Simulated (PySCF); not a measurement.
Input

```
{"job": {"kind": "nmr", "xc": "PBE0", "basis": "pcSseg-1"}, "charge": 0, "multiplicity": 1}
C     -0.834188     1.396346    -0.080730
N     -0.770772    -0.039701     0.028984
Si    -2.185603    -0.993722     0.223565
C      0.474739    -0.580576    -0.463689
C      1.606378    -0.258698     0.469812
C      2.771800     0.243578     0.109942
F      3.074473     0.513639    -1.174367
H      0.020824     1.853307     0.425073
H     -0.822253     1.720713    -1.128662
H     -1.748559     1.758781     0.381312
H     -3.000857    -1.161772    -0.991930
H     -1.705371    -2.302117     0.666193
H     -2.985042    -0.310534     1.240644
H      0.379612    -1.667385    -0.533604
H      0.700312    -0.193116    -1.466329
H      1.422503    -0.447151     1.515781
H      3.595005     0.480439     0.768093
```

Launched as:

```sh
OMP_NUM_THREADS=1 python probes_run.py task.json out
```

Geometry: GFN2-xTB.

Theory: PySCF, PBE0/pcSseg-1, SCF density, gas phase, non-relativistic.

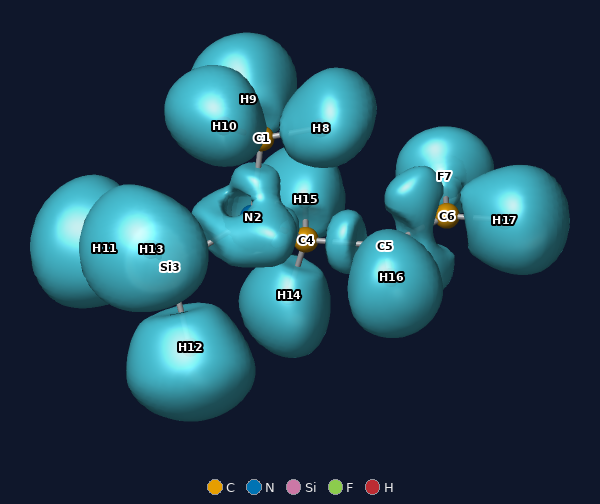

C4H10FNSi (SMILES CN([SiH3])C/C=C\F). Isosurface of the electron localisation function at 0.75 (cyan), seen at a tilt. Core shells and regions of very low density are left out.

> Where are the electrons localised?

The ELF exceeds this value in two regions between bonded C–C atoms (shared pairs), ten regions around hydrogen nuclei, one region on F in which the atom's valence shell and bonds are merged and one region on N in which the atom's valence shell and bonds are merged. Profiles from the grid: C–C (1.32 Å): the ELF peaks at about 0.90 between the atoms: a multiple bond. C–F (1.35 Å): the ELF peaks at about 0.85 between the atoms; a polar covalent bond.

Run time: the PBE0/pcSseg-1 NMR shielding run behind this (17 atoms in its input) took 46 s (wall time) on one thread of Arm Neoverse N1, with a peak memory of 0.74 GiB. The host was shared, so the time is rough.
